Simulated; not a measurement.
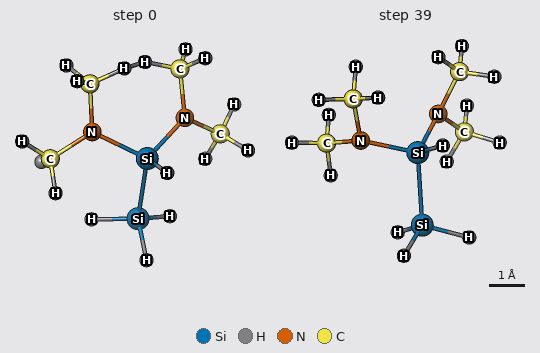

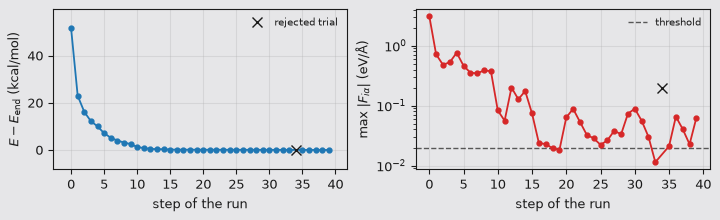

First and last geometry of a relaxation of C4H16N2Si2, with the history of the run. A ball-and-stick model, seen at a tilt.

The run prepares the start of a later molecular dynamics calculation, from a guessed geometry.

Level of theory: RKS PBE0/STO-3G. Set-up: no spin polarisation; force threshold 0.02 eV/Å; at most 40 steps.

> Did the run converge, and what did it change?

The relaxation stopped without meeting its thresholds, so the last structure isn't shown to be converged. It used up its limit of 40 steps. The largest move after the best rigid fit is that of an H atom, 1.90 Å. Largest moves by element: H 1.90 Å, C 0.94 Å, Si 0.82 Å, N 0.60 Å. Some distances before and after: H–H 1.021 → 2.914 Å, N–Si 1.819 → 1.770 Å, Si–Si 2.218 → 2.256 Å, H–Si 1.460 → 1.444 Å. Among the angles between lasting bonds that change: C–N–C 120.0° → 110.1°, C–N–C 120.0° → 110.6°, H–Si–N 109.5° → 103.6°. Among other motions, groups turn about Si–Si by about 55°. Over 38 accepted moves (39 points after the start) the energy falls by 51.6 kcal/mol. The largest force component goes from 3.1 to 0.063 eV/Å. The line search rejected the trial step at point 34 of the run, counted from 0. The forces were under the threshold at step 18 (counted from 0), but the run went on from there. Cost: 6.8 min on 1 thread of Intel(R) Xeon(R) Processor @ 2.70GHz, with other jobs on the host, peak memory 0.21 GiB.

| step | E − E(0), kcal/mol | largest force component, eV/Å | note |
| --- | --- | --- | --- |
| 0 | 0.00 | 3.1177 |  |
| 1 | -28.63 | 0.7149 |  |
| 2 | -35.48 | 0.4797 |  |
| 3 | -39.43 | 0.5297 |  |
| 4 | -41.60 | 0.7624 |  |
| 5 | -44.52 | 0.4624 |  |
| 6 | -46.42 | 0.3545 |  |
| 7 | -47.61 | 0.3444 |  |
| 8 | -48.47 | 0.3880 |  |
| 9 | -49.13 | 0.3742 |  |
| 10 | -50.33 | 0.0831 |  |
| 12 | -51.15 | 0.2002 |  |
| 13 | -51.29 | 0.1278 |  |
| 15 | -51.46 | 0.0741 |  |
| 16 | -51.49 | 0.0238 |  |
| 18 | -51.51 | 0.0194 |  |
| 19 | -51.52 | 0.0182 |  |
| 21 | -51.54 | 0.0883 |  |
| 22 | -51.54 | 0.0534 |  |
| 24 | -51.55 | 0.0285 |  |
| 25 | -51.56 | 0.0222 |  |
| 27 | -51.57 | 0.0382 |  |
| 28 | -51.57 | 0.0332 |  |
| 30 | -51.58 | 0.0890 |  |
| 31 | -51.58 | 0.0561 |  |
| 33 | -51.60 | 0.0114 |  |
| 34 | -51.54 | 0.1936 | rejected |
| 36 | -51.61 | 0.0656 |  |
| 37 | -51.61 | 0.0405 |  |
| 39 | -51.63 | 0.0633 |  |

Limits of the set-up: STO-3G is a minimal basis, so the numbers are rough.
